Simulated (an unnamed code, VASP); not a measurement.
# In8GaN9 (random wurtzite alloy of GaN and InN) in two plane-wave programs

Aim: how closely do two programs agree when they are given the same cell, functional and k mesh? The structure shown is frame 17 of the unnamed code's trajectory.

Program: the unnamed code. Level of theory: plane waves, with VASP 6.6.1 beside it; single point at revPBE. Results are calculated unless marked as measured.

### 1. The starting structure

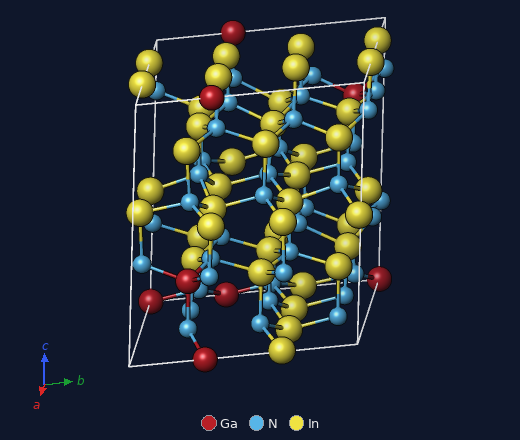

The cell as given, slightly off an axis (gallium red, nitrogen blue, indium yellow). Bonds to atoms that aren't drawn are left out. Some periodic images of atoms are drawn too.

The cell holds 72 atoms: 4 Ga, 36 N and 32 In. Its edges and angles: a = 10.516 Å, b = 10.516 Å, c = 11.291 Å, α = 90.0°, β = 90.0°, γ = 120.0°. It derives from GaN (wurtzite), repeated 3×3×2. As first built, before any earlier steps moved the atoms: wurtzite GaN, 3 x 3 x 2 conventional cells, 32 of 36 Ga sites given to In at random (x = 0.889), lattice by Vegard's rule (a = 3.505 A, c = 5.645 A); every coordinate displaced by a Gaussian of 0.07 A.

As a file:

```xyz
72
Lattice="10.5162 0.0000 0.0000 -5.2581 9.1073 0.0000 0.0000 0.0000 11.2908" Properties=species:S:1:pos:R:3 pbc="T T T"
Ga    0.1112    0.0323    0.0430
Ga    8.7531    3.0289   11.2786
Ga   -3.4246    8.0788    8.3666
Ga    7.0462    2.0998    2.8651
N    -0.1219    2.0058    0.5922
N     0.1223    0.0256    3.4296
N    -0.0824    2.0008    6.1763
N     0.2053    0.0393    9.1616
N    -1.7363    4.9221    0.5751
N     8.6275    3.1105    3.5346
N    -1.7621    5.0733    6.3993
N    -1.7105    3.0985    9.3332
N    -3.6050    8.2312    0.6335
N    -3.4925    6.0991    3.4167
N    -3.4569    8.0222    6.3083
N    -3.4352    6.2695    9.1423
N     3.5614    1.9687    0.6770
N    -1.8436    9.0446    3.6052
N     3.5085    2.1723    6.5358
N    -1.8244    9.0544    9.0516
N     1.6408    5.0871    0.7172
N     1.8492    3.0300    3.4532
N     1.8268    4.9314    6.2447
N     1.6763    3.1905    9.1953
N    -0.0416    8.1048    0.6411
N    -0.0351    6.0932    3.6587
N    -0.0213    8.0771    6.3990
N     0.0562    6.0709    9.1951
N     7.1289    2.1578    0.8410
N     6.9049    0.1554    3.4687
N     7.0168    2.0908    6.2649
N     1.9471    9.0543    9.2212
N     5.3173    5.0220    0.7153
N     5.4630    2.9123    3.4611
N     5.2962    5.0418    6.2404
N     5.3642    2.9953    9.0664
N     3.5832    8.1344    0.7098
N     3.4329    6.0360    3.3638
N     3.4806    8.0123    6.3735
N     3.5663    6.0721    9.1167
In   -0.0364    2.0328    2.8613
In    5.2386    9.0352    5.5833
In    0.2077    1.9508    8.4793
In   -1.7904    5.1164    2.7514
In   -1.7813    3.1323    5.7193
In   -1.7053    5.1437    8.3884
In   -3.4950    6.0919    0.0604
In   -3.4450    8.0115    2.7749
In    7.0079    5.9968    5.5992
In   -1.8229    9.0765   11.2183
In    3.6071    2.0852    2.8610
In    3.4222    0.1532    5.7067
In    3.4913    2.1416    8.5966
In    1.8002    3.0502   11.2224
In    1.6413    5.0624    2.8981
In    1.8039    2.8641    5.5908
In    1.8421    5.1042    8.4043
In    0.0358    6.0269    0.0016
In   -0.1266    8.1833    2.7467
In    0.0171    5.9946    5.7421
In    0.1124    8.1252    8.6171
In    1.7379    9.0797   11.2424
In    7.0368    0.0156    5.7153
In    7.1578    1.9080    8.5073
In    5.2303    3.0042   11.2278
In    5.1895    5.0124    2.8902
In    5.2581    2.9314    5.5569
In    5.2277    5.0515    8.4518
In    3.4944    6.0983    0.0377
In    3.5141    8.0976    2.8524
In    3.4933    5.9834    5.5393
In    3.6126    7.9860    8.4283
```

### 2. The unnamed code: dynamics, revPBE

The unnamed code runs on its default PAW (the set named soft_2) files.

This run makes the geometry at which the two programs are then compared.

The input, input.yaml:

```yaml
crystal:
  lattice:
    - [10.5162, 0.0, 0.0]
    - [-5.2581, 9.1073, 0.0]
    - [0.0, 0.0, 11.2908]
  atoms:
    - { symbol: Ga, position: [0.01325, 0.00542, 0.00531] }
    - { symbol: "N", position: [0.12307, 0.22728, 0.05167] }
    - { symbol: In, position: [0.11403, 0.23214, 0.25543] }
    - { symbol: "N", position: [0.00062, 0.9979, 0.31047] }
    - { symbol: In, position: [0.98607, 0.98616, 0.49327] }
    - { symbol: "N", position: [0.11941, 0.22765, 0.55878] }
    - { symbol: In, position: [0.12706, 0.21678, 0.75094] }
    - { symbol: "N", position: [0.99207, 0.98967, 0.80896] }
    - { symbol: Ga, position: [0.00083, 0.33554, 0.00293] }
    - { symbol: "N", position: [0.10565, 0.5438, 0.05758] }
    - { symbol: In, position: [0.11106, 0.55998, 0.24185] }
    - { symbol: "N", position: [0.00581, 0.33313, 0.31449] }
    - { symbol: In, position: [0.00486, 0.34239, 0.50065] }
    - { symbol: "N", position: [0.10394, 0.56315, 0.55728] }
    - { symbol: In, position: [0.12611, 0.56809, 0.74268] }
    - { symbol: "N", position: [0.99857, 0.33473, 0.81004] }
    - { symbol: In, position: [0.00345, 0.67454, 0.00689] }
    - { symbol: "N", position: [0.11579, 0.8879, 0.05609] }
    - { symbol: In, position: [0.11212, 0.87767, 0.24659] }
    - { symbol: "N", position: [0.99655, 0.65901, 0.31697] }
    - { symbol: In, position: [0.99301, 0.65811, 0.49392] }
    - { symbol: "N", position: [0.11312, 0.89108, 0.56156] }
    - { symbol: Ga, position: [0.12222, 0.8824, 0.74081] }
    - { symbol: "N", position: [0.99267, 0.66766, 0.8115] }
    - { symbol: In, position: [0.32628, 0.99577, 0.99178] }
    - { symbol: "N", position: [0.4344, 0.21993, 0.05551] }
    - { symbol: In, position: [0.45531, 0.22541, 0.25548] }
    - { symbol: "N", position: [0.33205, 0.99959, 0.31412] }
    - { symbol: In, position: [0.33944, 0.01526, 0.50037] }
    - { symbol: "N", position: [0.44467, 0.2167, 0.56566] }
    - { symbol: In, position: [0.44718, 0.23451, 0.76395] }
    - { symbol: "N", position: [0.34186, 0.01568, 0.80996] }
    - { symbol: In, position: [0.33617, 0.33125, 0.99735] }
    - { symbol: "N", position: [0.45929, 0.55607, 0.06373] }
    - { symbol: In, position: [0.43563, 0.55685, 0.25915] }
    - { symbol: "N", position: [0.33184, 0.33737, 0.30404] }
    - { symbol: In, position: [0.33333, 0.31475, 0.49529] }
    - { symbol: "N", position: [0.44442, 0.5578, 0.56389] }
    - { symbol: In, position: [0.45451, 0.55845, 0.74946] }
    - { symbol: "N", position: [0.3478, 0.33565, 0.80051] }
    - { symbol: In, position: [0.33264, 0.66025, 0.00525] }
    - { symbol: "N", position: [0.4517, 0.89924, 0.06472] }
    - { symbol: In, position: [0.43738, 0.89476, 0.24416] }
    - { symbol: "N", position: [0.34516, 0.68434, 0.32263] }
    - { symbol: In, position: [0.32536, 0.65156, 0.50805] }
    - { symbol: "N", position: [0.43977, 0.87706, 0.56594] }
    - { symbol: In, position: [0.46025, 0.89319, 0.76516] }
    - { symbol: "N", position: [0.32719, 0.6633, 0.81703] }
    - { symbol: In, position: [0.66298, 0.0006, 0.99496] }
    - { symbol: "N", position: [0.78301, 0.22563, 0.05791] }
    - { symbol: Ga, position: [0.78337, 0.23234, 0.25263] }
    - { symbol: "N", position: [0.65886, 0.00123, 0.31115] }
    - { symbol: In, position: [0.66974, 0.00192, 0.50292] }
    - { symbol: "N", position: [0.78568, 0.21257, 0.56845] }
    - { symbol: In, position: [0.78759, 0.20948, 0.74905] }
    - { symbol: "N", position: [0.67131, 0.98484, 0.80408] }
    - { symbol: In, position: [0.65845, 0.33124, 0.99369] }
    - { symbol: "N", position: [0.77442, 0.55949, 0.05513] }
    - { symbol: In, position: [0.76446, 0.54808, 0.25246] }
    - { symbol: "N", position: [0.66823, 0.33327, 0.30751] }
    - { symbol: In, position: [0.65729, 0.32128, 0.49112] }
    - { symbol: "N", position: [0.77246, 0.55473, 0.5558] }
    - { symbol: In, position: [0.77501, 0.55931, 0.74829] }
    - { symbol: "N", position: [0.67381, 0.34137, 0.80959] }
    - { symbol: In, position: [0.66457, 0.67046, 0.00368] }
    - { symbol: "N", position: [0.78644, 0.90254, 0.06288] }
    - { symbol: In, position: [0.78194, 0.89276, 0.25077] }
    - { symbol: "N", position: [0.65456, 0.66743, 0.30135] }
    - { symbol: In, position: [0.66337, 0.66133, 0.49384] }
    - { symbol: "N", position: [0.78658, 0.8927, 0.5636] }
    - { symbol: In, position: [0.78143, 0.87589, 0.74565] }
    - { symbol: "N", position: [0.66535, 0.65571, 0.81765] }
kpoints:
  mp_grid: { grid: [1, 1, 1] }
hamiltonian:
  xc: revpbe
scf:
  occupations: { method: fermi_dirac, width: 0.05 }
output:
  forces: true
md:
  timestep: 1.0
  n_steps: 52
  ensemble: nvt_nose_hoover
  temperature: 400
  initial_velocities: maxwell_boltzmann
  seed: 4633
```

On the command line:

```bash
$ dft run input.yaml --threads 8 --pin off --max-ram 15872MiB --backend cpu --events-out ev --progress --plain --runs-dir out
```

Numbers of over 12 decimals in the logs are rounded to 6 here.

Output:

```text
Warning: md: disabling space-group detection — thermal motion breaks the input geometry's symmetry, so no spatial operation reduces the k-mesh or symmetrises the density; time reversal is kept, so that k and −k are solved as one point where they differ and the mesh holds both, and exact exchange and, on two spinor components, a DFT+U term hold to it where the run has them: on two components no moment then forms, and  [...]
Engine: dft, aarch64-unknown-linux-gnu
Pseudopotentials: kind: paw
Pseudopotential: Ga, paw, valence charge 13, recommended cutoff 420 eV (normal), Ga.paw
Pseudopotential: N, paw, valence charge 5, recommended cutoff 420 eV (normal), N.paw
Pseudopotential: In, paw, valence charge 13, recommended cutoff 420 eV (normal), In.paw
Functional definition: revPBE
  parameter kappa = 1.245
  parameter beta = 0.066725
  exchange = pbe_x(kappa = kappa, mu = beta*pi^2/3)
  correlation = pbe_c(beta = beta)
Crystal: 72 atoms, lattice volume = 1081.367 Å³
Basis set: ecut = 420 eV, 21199 PW (Γ), exchange–correlation on 144×144×160 points (8 copies of the dense FFT grid, shifted against one another)
Bands: 396, of which v1, the nominal top of the filled ones, is band 324 counted from 1 (323 counted from 0)
Symmetry: 1 space group operations
k-points: 1
Non-local potential: Ga, projectors of the file, l = 0: 2, l = 1: 2, l = 2: 3, l = 3: 1
Non-local potential: N, projectors of the file, l = 0: 2, l = 1: 2, l = 2: 1
Non-local potential: In, projectors of the file, l = 0: 2, l = 1: 2, l = 2: 2, l = 3: 2
PAW form: soft (Blöchl's): semilocal exchange-correlation on the pseudo side does not see the compensation charge
PAW frozen core: Ga, regenerated for the run's functional, and the local potential with it (the file was generated under x = pbe(κ = 0.804, μ = 0.219515), c = pbe(β = 0.066725))
PAW frozen core: N, regenerated for the run's functional, and the local potential with it (the file was generated under x = pbe(κ = 0.804, μ = 0.219515), c = pbe(β = 0.066725))
PAW frozen core: In, regenerated for the run's functional, and the local potential with it (the file was generated under x = pbe(κ = 0.804, μ = 0.219515), c = pbe(β = 0.066725))
PAW one-centre angular grid: Ga, 590 points (default); XC on 64 Gauss nodes
PAW one-centre angular grid: N, 110 points (default); XC on 64 Gauss nodes
PAW one-centre angular grid: In, 590 points (default); XC on 64 Gauss nodes
Initial density: superposition of atomic densities (neutral atoms: chi_scale 0, normalization atom), corrected by the library's trained network
Initial wavefunctions: pseudopotential atomic-orbital guess
Functional: x = revpbe(κ = 1.245, μ = 0.219515), c = pbe(β = 0.066725)
SCF iter   1: F=—  HF=-208313.777759 eV  |F-HF|=—  |Δ(HF+E_count)|=         —  Δρ=4.88e-3  dr2=5.10e-1  ethr=1.77e-3  ⟨swp⟩=6.0  Hψ=1454  notcnv=0  defer=1
preconditioner: auto → LDOS  [metal: Δε(μ)=0.091 eV  Ē_g=14.953 eV  σ=0.050 eV  W_gap=0.41  n_scr=290 (ndim 8)  ℏωp=28.7 eV  f_vac=0.013  D(μ)=22.01/eV (n_scr^D=144)  β→1.0]
SCF iter   2: F=—  HF=-208313.750069 eV  |F-HF|=—  |Δ(HF+E_count)|=   2.77e-2  Δρ=2.54e-3  dr2=8.40e-2  ethr=7.87e-5  ⟨swp⟩=3.0  Hψ=790  notcnv=0  defer=62
SCF iter   3: F=—  HF=-208313.735112 eV  |F-HF|=—  |Δ(HF+E_count)|=   1.50e-2  Δρ=1.23e-3  dr2=2.99e-2  ethr=1.30e-5  ⟨swp⟩=2.0  Hψ=659  notcnv=0  defer=62
SCF iter   4: F=—  HF=-208313.730602 eV  |F-HF|=—  |Δ(HF+E_count)|=   4.51e-3  Δρ=6.39e-4  dr2=9.04e-3  ethr=4.62e-6  ⟨swp⟩=2.0  Hψ=628  notcnv=0  defer=62
SCF iter   5: F=—  HF=-208313.729421 eV  |F-HF|=—  |Δ(HF+E_count)|=   1.18e-3  Δρ=3.11e-4  dr2=2.46e-3  ethr=1.40e-6  ⟨swp⟩=2.0  Hψ=629  notcnv=0  defer=62
SCF iter   6: F=—  HF=-208313.729106 eV  |F-HF|=—  |Δ(HF+E_count)|=   3.14e-4  Δρ=1.53e-4  dr2=6.03e-4  ethr=3.79e-7  ⟨swp⟩=2.0  Hψ=628  notcnv=0  defer=62
SCF iter   7: F=—  HF=-208313.729063 eV  |F-HF|=—  |Δ(HF+E_count)|=   4.39e-5  Δρ=6.33e-5  dr2=9.83e-5  ethr=9.31e-8  ⟨swp⟩=2.0  Hψ=624  notcnv=0  defer=62
SCF iter   8: F=—  HF=-208313.729072 eV  |F-HF|=—  |Δ(HF+E_count)|=   9.74e-6  Δρ=2.66e-5  dr2=1.70e-5  ethr=1.52e-8  ⟨swp⟩=2.0  Hψ=623  notcnv=0  defer=62
SCF iter   9: F=—  HF=-208313.729965 eV  |F-HF|=—  |Δ(HF+E_count)|=   8.93e-4  Δρ=1.06e-5  dr2=2.74e-6  ethr=2.63e-9  ⟨swp⟩=2.0  Hψ=684  notcnv=0  defer=62
SCF iter  10: F=—  HF=-208313.729965 eV  |F-HF|=—  |Δ(HF+E_count)|=   3.36e-7  Δρ=4.78e-6  dr2=5.84e-7  ethr=4.23e-10  ⟨swp⟩=2.0  Hψ=628  notcnv=0  defer=62
[...]
automatic band count: iteration 1 solves 375 bands in place of 396: the levels show a gap, and the empty bands left out lie too high to hold charge; the band table lists the bands solved (type scf.n_extra_bands for more)
md step    43: t =    43.00 fs  T =   883.7 K  F+E_penalty+E_count = -208318.89355289 eV  E_kin = 8.110239 eV  conserved = -208310.06771803 eV  (3 SCF iters)
[...]
md step    44: t =    44.00 fs  T =   896.3 K  F+E_penalty+E_count = -208319.05296876 eV  E_kin = 8.225554 eV  conserved = -208310.06800000 eV  (3 SCF iters)
[...]
md step    45: t =    45.00 fs  T =   903.1 K  F+E_penalty+E_count = -208319.16085724 eV  E_kin = 8.287802 eV  conserved = -208310.06816537 eV  (4 SCF iters)
[...]
md step    46: t =    46.00 fs  T =   903.9 K  F+E_penalty+E_count = -208319.21524729 eV  E_kin = 8.295354 eV  conserved = -208310.06821537 eV  (3 SCF iters)
md step    47: t =    47.00 fs  T =   898.8 K  F+E_penalty+E_count = -208319.21608734 eV  E_kin = 8.248554 eV  conserved = -208310.06815794 eV  (3 SCF iters)
md step    48: t =    48.00 fs  T =   888.0 K  F+E_penalty+E_count = -208319.16511788 eV  E_kin = 8.149571 eV  conserved = -208310.06800566 eV  (3 SCF iters)
md step    49: t =    49.00 fs  T =   871.9 K  F+E_penalty+E_count = -208319.06568987 eV  E_kin = 8.002207 eV  conserved = -208310.06777074 eV  (3 SCF iters)
md step    50: t =    50.00 fs  T =   851.2 K  F+E_penalty+E_count = -208318.92255443 eV  E_kin = 7.811665 eV  conserved = -208310.06746569 eV  (9 SCF iters)
md step    51: t =    51.00 fs  T =   826.4 K  F+E_penalty+E_count = -208318.74164761 eV  E_kin = 7.584316 eV  conserved = -208310.06710060 eV  (4 SCF iters)
[...]
md step    52: t =    52.00 fs  T =   798.4 K  F+E_penalty+E_count = -208318.52988772 eV  E_kin = 7.327473 eV  conserved = -208310.06668572 eV  (9 SCF iters)
SCF converged after 9 iterations
Free energy (F): -208318.529888 eV
Harris-Foulkes:  -208318.529888 eV  (|F-HF|=4.42e-8)
Internal energy: -208318.323965 eV  (E = F + TS)
E sigma→0 (E₀):  -208318.426926 eV
Entropy (-TS):   -0.205923 eV (-2.860 meV/atom)
Fermi energy:    9.755443 eV
--- Per-component energies (eV) ---
  E_band       = -23.580246
  E_kinetic    = 12961.882759
  E_local      = -48760.143429  (includes V_loc(G=0)·N_el)
  E_nonlocal   = 15161.479403
  E_hartree    = 19467.185696
  E_xc         = -9314.451659
  E_vxc        = -6119.638345  (∫ρ·V_xc dr)
  E_paw        = -145846.195875  (= ΣΔE_a)
  E_vpaw       = -12201.536910  (= ΣTr[D̂ρ^β])
  E_aug_tail   = 0.003750  (compensation charges beyond the density's cutoff)
  E_ewald      = -51988.774834
  E_core_change = 0.690224  (= ΣΔE_core)
  E_smearing   = -0.205923  (= −TS)
  E_closure    = 0.000000  (closes the sum)
  Σ components = -208318.529888   (vs F -208318.529888, Δ=0.00e0)
--- Forces (eV/Å), atoms counted from 1 ---
  atom   1  Ga     0.67504959    -0.85024086     1.39056746
  atom   2  N      0.47020306     0.76896547    -0.75117520
  atom   3  In    -0.10803004     0.01225040     0.24492342
  atom   4  N      1.24653304     0.66480054    -1.36512276
  atom   5  In    -1.70029708     0.29287846     0.85862261
  atom   6  N     -0.34373035    -0.16078249    -2.47295650
  atom   7  In     0.47495886     0.07671850     2.33284832
  atom   8  N      0.03985531     0.26645746    -1.81034650
  atom   9  Ga     0.78666627     0.22463749    -0.33446133
  atom  10  N     -0.08502189    -0.64366259    -0.03451836
  atom  11  In     0.88757819    -0.08150721     0.30910902
  atom  12  N     -1.13625586    -0.42211406    -0.90264761
  atom  13  In     0.96204816     0.03104181    -0.27998665
  atom  14  N      0.12221335    -0.81628470     0.81180898
  atom  15  In     1.00357616    -0.06417748    -1.01638896
  atom  16  N     -0.54764366     0.33766295     1.78955191
  atom  17  In    -0.63077214     0.27648394     0.24645419
  atom  18  N     -0.92664664     0.55958797    -0.20559364
  atom  19  In     0.06005537     0.33500230     0.51592322
  atom  20  N     -0.45485383    -0.13172707    -1.18631032
  atom  21  In    -0.61702015     0.57339792     1.04699171
  atom  22  N      1.14388525    -0.46919150     0.08631214
  atom  23  Ga     0.90484164    -0.68528526     1.49734822
  atom  24  N      0.37821096     1.57893194     0.01147120
[...]
atom  65  In    -0.30272609     0.43917780    -0.55343439
  atom  66  N      0.22936767     0.00614259     0.94877545
  atom  67  In     0.35462497    -0.71415588    -1.06789222
  atom  68  N      0.75008206    -0.63836574    -0.24043943
  atom  69  In     0.20616831     1.05760955     0.86464844
  atom  70  N     -0.10700282    -0.31513770     0.87526145
  atom  71  In    -0.59903296    -1.06175025    -0.38120094
  atom  72  N     -0.36827561     0.91461067    -1.01263532
  max |Σ_I F_I| component: 3.48e-5 eV/Å
--- MD trajectory: 52 steps, t = 0.0 → 52.0 fs ---
  final state: T = 798.4 K   F+E_penalty+E_count = -208318.52988772 eV   E_kin = 7.327473 eV
  conserved energy: peak-to-peak 9.482e-3 eV (1.317e-4 eV/atom) over 52.0 fs
```

Run time: 4.3 min. Hardware: 8 threads of Arm Neoverse V1, shared host.

[end of part 1 of 2]

[Lines on the potential files, build, host, timing and source positions are cut from VASP's logs without a mark.]

[Logs are printed without paths, hosts, clocks, repeated set-up lines and the standing remarks that a program may print on its own settings, such as how far it seeks lower states.]

[Hosts, paths, dates, database ids (printed as entryN), source tags and the programs' standing remarks are cut or masked in the printed files.]
